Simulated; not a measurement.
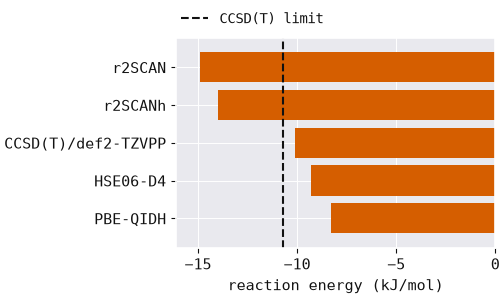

Electronic reaction energy of C₂H₅Br (CCBr) + CHF₃ (FC(F)F) → C₂H₂BrF₃ (FC(F)(F)CBr) + CH₄ (C) (SMILES in brackets) at several levels (functionals in def2-TZVPP unless a basis is named), isolated molecules at PBE0-D4 triple-zeta geometries, minima by their frequencies, no zero-point or thermal terms. The line is frozen-core CCSD(T) at the basis limit (MP2 extrapolated from triple and quadruple zeta, plus CCSD(T) less MP2 in a smaller set). PBE-QIDH holds a correlation term that converges slowly with the basis, so part of the distance to the limit is basis error. No dispersion term is added to r2SCAN, r2SCANh and PBE-QIDH. The distance of CCSD(T)/def2-TZVPP to the limit includes basis error.

**Which level comes closest to the line (CCSD(T) limit), and which misses most?**

Closest CCSD(T)/def2-TZVPP (−10.1 kJ/mol), against −10.7 kJ/mol; farthest r2SCAN (−14.9 kJ/mol).

**Give the values.**

| level | kJ/mol | less CCSD(T) limit |
| --- | --- | --- |
| r2SCAN | −14.9 | −4.2 |
| r2SCANh | −14.0 | −3.3 |
| CCSD(T)/def2-TZVPP | −10.1 | 0.6 |
| HSE06-D4 | −9.3 | 1.4 |
| PBE-QIDH | −8.3 | 2.4 |
| CCSD(T) limit | −10.7 | 0.0 |

Caveats: no scalar relativity up to krypton; outer-core shells are correlated without core-valence functions, which makes the correlated values less sure.
